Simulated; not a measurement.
# Single-point calculation of ZrS$_{3}$

The run: single-point calculation of ZrS$_{3}$ (4 atoms in the cell). Method and program: DFT, revPBE, plane waves, PAW, no spin polarisation.

The structure was made by swapping elements on the sites of another compound; it need not be a known phase. Figures and captions count atoms from 1; the log counts them from 0 in places.

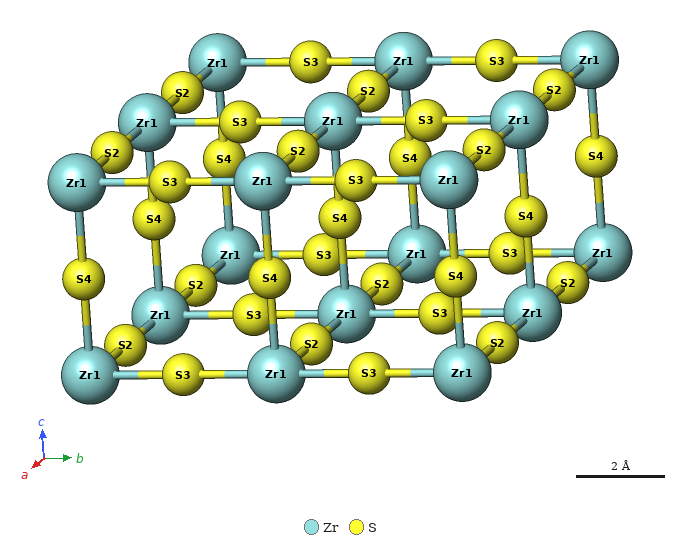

**Figure 1.** The structure as given in the input (ball-and-stick view of the cell of the calculation, repeated 2 × 2 × 1, seen at an oblique angle; atoms are numbered from 1 in the order of the input).

Input file:
```yaml
crystal:
  lattice:
    - [3.1776685601, 1.8346277985, 3.3893038246]
    - [-3.1776685601, 1.8346277985, 3.3893038246]
    - [0.0, -3.6692555971, 3.3893038245]
  atoms:
    - { symbol: Zr, position: [0.0, 0.0, 0.0] }
    - { symbol: S, position: [0.5, 0.0, 0.0] }
    - { symbol: S, position: [0.0, 0.5, 0.0] }
    - { symbol: S, position: [0.0, 0.0, 0.5] }
basis:
  ecutwfc: 500
kpoints:
  mp_grid: { grid: [12, 12, 12], shift: [0.5, 0.5, 0.5] }
hamiltonian:
  xc: revpbe
scf:
  occupations: { method: gaussian, width: 0.1 }
output:
  forces: true
  eigenvalues: true
  stress: true
```

Run as:
```bash
dft run input.yaml --threads 1 --pin off --max-ram 3072MiB --backend cpu --events-out ev --progress --plain --runs-dir out
```

Output:
```
Engine: dft, aarch64-unknown-linux-gnu
Pseudopotentials: kind: paw
Pseudopotential: Zr, paw, valence charge 12, recommended cutoff 420 eV (normal), Zr.paw
Pseudopotential: S, paw, valence charge 6, recommended cutoff 420 eV (normal), S.paw
Functional definition: revPBE
  parameter kappa = 1.245
  parameter beta = 0.06672455060314922
  exchange = pbe_x(kappa = kappa, mu = beta*pi^2/3)
  correlation = pbe_c(beta = beta)
Crystal: 4 atoms, lattice volume = 118.555 Å³
Basis set: ecut = 500 eV, 3007 PW (Γ), exchange–correlation on 80×80×80 points (8 copies of the dense FFT grid, shifted against one another)
Bands: 19, of which v1, the nominal top of the filled ones, is band 15 counted from 1 (14 counted from 0)
Symmetry: 12 space group operations
Space group: R-3m (ITA 166), of the structure as read, at distance tolerance 4.9e-5 Å
k-points: 182 of 1728
Non-local potential: Zr, projectors of the file, l = 0: 3, l = 1: 2, l = 2: 2, l = 3: 2
Non-local potential: S, projectors of the file, l = 0: 2, l = 1: 2, l = 2: 2
PAW form: soft (Blöchl's): semilocal exchange-correlation on the pseudo side does not see the compensation charge
PAW frozen core: Zr, regenerated for the run's functional, and the local potential with it (the file was generated under x = pbe(κ = 0.804, μ = 0.2195149727645171), c = pbe(β = 0.06672455060314922))
PAW frozen core: S, regenerated for the run's functional, and the local potential with it (the file was generated under x = pbe(κ = 0.804, μ = 0.2195149727645171), c = pbe(β = 0.06672455060314922))
PAW one-centre angular grid: Zr, 590 points (default); XC on 64 Gauss nodes
PAW one-centre angular grid: S, 110 points (default); XC on 64 Gauss nodes
Initial density: superposition of atomic densities (neutral atoms: chi_scale 0, normalization atom), corrected by the library's trained network
Initial wavefunctions: pseudopotential atomic-orbital guess
Functional: x = revpbe(κ = 1.245, μ = 0.2195149727645171), c = pbe(β = 0.06672455060314922)
SCF iter   1: F=—  HF=-6904.755635 eV  |F-HF|=—  |Δ(HF+E_count)|=         —  Δρ=2.66e-3  dr2=8.07e-3  ethr=1.77e-3  ⟨swp⟩=5.4  Hψ=18189  notcnv=0
preconditioner: auto → LDOS  [metal: Δε(μ)=0.010 eV  Ē_g=6.990 eV  σ=0.100 eV  W_gap=0.05  n_scr=20 (ndim 8)  ℏωp=16.0 eV  f_vac=0.161  D(μ)=2.86/eV (n_scr^D=20)  β→1.0]
SCF iter   2: F=—  HF=-6904.756192 eV  |F-HF|=—  |Δ(HF+E_count)|=   5.57e-4  Δρ=1.11e-3  dr2=2.65e-3  ethr=2.69e-5  ⟨swp⟩=2.1  Hψ=7142  notcnv=0
SCF iter   3: F=—  HF=-6904.755705 eV  |F-HF|=—  |Δ(HF+E_count)|=   4.87e-4  Δρ=2.87e-4  dr2=2.08e-4  ethr=8.85e-6  ⟨swp⟩=2.1  Hψ=5356  notcnv=0
SCF iter   4: F=—  HF=-6904.755681 eV  |F-HF|=—  |Δ(HF+E_count)|=   2.36e-5  Δρ=7.41e-5  dr2=7.32e-6  ethr=6.92e-7  ⟨swp⟩=2.4  Hψ=6158  notcnv=0
SCF iter   5: F=—  HF=-6904.755550 eV  |F-HF|=—  |Δ(HF+E_count)|=   1.31e-4  Δρ=1.76e-5  dr2=3.82e-7  ethr=2.44e-8  ⟨swp⟩=2.1  Hψ=5123  notcnv=0
SCF iter   6: F=-6904.755551 eV  HF=-6904.755551 eV  |F-HF|=5.63e-9  |Δ(HF+E_count)|=   3.61e-7  Δρ=2.10e-6  dr2=5.12e-9  ethr=3.33e-10  ⟨swp⟩=5.7  Hψ=15862  notcnv=0
SCF 1 converged in 6 iterations: F = -6904.755551 eV  dr2 = 5.12e-9
  greatest PAW one-centre occupation: 0.995 electrons in one spin orbital (limit 2), on the Zr atom at site 0 (counted from 0), in its partial waves of l = 0
SCF converged after 6 iterations
Free energy (F): -6904.755551 eV
Harris-Foulkes:  -6904.755551 eV  (|F-HF|=5.63e-9)
Internal energy: -6904.741476 eV  (E = F + TS)
E sigma→0 (E₀):  -6904.748513 eV
Entropy (-TS):   -0.014075 eV (-3.519 meV/atom)
Fermi energy:    3.596059 eV
--- Per-component energies (eV) ---
  E_band       = -262.053249
  E_kinetic    = 649.371908
  E_local      = -1832.000492  (includes V_loc(G=0)·N_el)
  E_nonlocal   = 161.956257
  E_hartree    = 650.632584
  E_xc         = -451.530513
  E_vxc        = -449.855009  (∫ρ·V_xc dr)
  E_paw        = -4765.522854  (= ΣΔE_a)
  E_vpaw       = -92.789245  (= ΣTr[D̂ρ^β])
  E_aug_tail   = 0.000013  (compensation charges beyond the density's cutoff)
  E_ewald      = -1317.509955
  E_core_change = -0.138425  (= ΣΔE_core)
  E_smearing   = -0.014075  (= −TS)
  E_closure    = 0.000000  (closes the sum)
  Σ components = -6904.755551   (vs F -6904.755551, Δ=0.00e0)
--- Forces (eV/Å), atoms counted from 1 ---
  atom   1  Zr     0.00000000     0.00000000     0.00000000
  atom   2  S      0.00000000     0.00000000     0.00000000
  atom   3  S      0.00000000     0.00000000     0.00000000
  atom   4  S      0.00000000     0.00000000    -0.00000000
  max |Σ_I F_I| component: 1.85e-30 eV/Å
--- Stress (GPa, compression-positive) ---
        1.282364       0.000000       0.000000
        0.000000       1.282364      -0.000000
        0.000000      -0.000000       1.870458
  P = ⅓ Tr σ = 1.4784 GPa (14.784 kbar)
--- Band table (eV; the first three rows and the last of 182) ---
  k-point 0: bands = ["-45.4477", "-23.5420", "-23.5134", "-23.5134", "-9.2613", "-8.0140", "-8.0140", "-0.1670", "0.8587", "0.8587", "2.1895", "2.1895", "2.3000", "3.7449", "4.0303", "4.0303", "4.3326", "4.6538", "4.6538"]
  k-point 1: bands = ["-45.4477", "-23.5435", "-23.5149", "-23.5133", "-9.2223", "-8.0128", "-7.9959", "-0.2022", "0.7658", "0.8624", "1.9777", "2.1046", "2.2513", "3.6207", "3.6762", "3.9900", "4.5132", "4.8463", "4.9813"]
  k-point 2: bands = ["-45.4476", "-23.5463", "-23.5170", "-23.5132", "-9.1460", "-8.0115", "-7.9757", "-0.2509", "0.6133", "0.9061", "1.6612", "1.9939", "2.2435", "3.2084", "3.3503", "3.9712", "4.5590", "5.3064", "5.4772"]
  k-point 181: bands = ["-45.4469", "-23.5722", "-23.5297", "-23.5297", "-8.4239", "-7.6422", "-7.6136", "-1.6721", "-0.4016", "-0.3849", "-0.0989", "0.4046", "0.4155", "4.1110", "4.1219", "4.1864", "7.3076", "7.3294", "7.3977"]
```

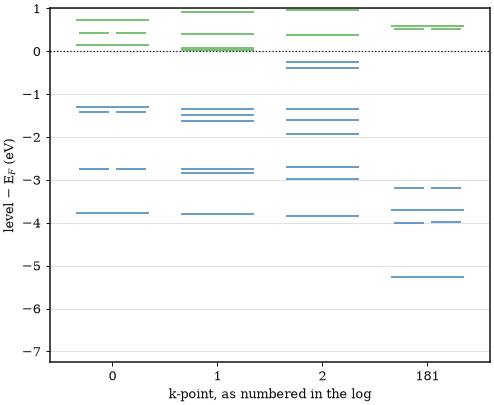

**Figure 2.** Kohn–Sham levels near the Fermi level (dotted) at the few k-points that the log prints; levels within 0.02 eV of each other stand side by side. The system is metallic on the full mesh.

Key numbers:

```json
{"quantity": "outcome", "value": "converged"}
{"quantity": "space group (tolerance 0.01 Å)", "value": "R-3m (166)"}
{"quantity": "electrons treated", "value": "30"}
{"quantity": "free energy", "value": "−6904.7556 eV"}
{"quantity": "Fermi energy", "value": "3.596 eV"}
{"quantity": "gap on the k-point mesh", "value": "none (metallic)"}
{"quantity": "pressure", "value": "1.48 GPa"}
{"quantity": "largest force (length of the vector)", "value": "under 0.001 eV/Å"}
{"quantity": "hardware", "value": "1 thread of Arm Neoverse V1, 24 GiB of memory available, shared host"}
{"quantity": "wall time", "value": "26 s"}
{"quantity": "peak memory", "value": "0.66 GiB"}
```

Notes:

Settings chosen away from the usual ones: kpoints.mp_grid.shift set to [0.5, 0.5, 0.5]; hamiltonian.xc set to revpbe (from r2scan).
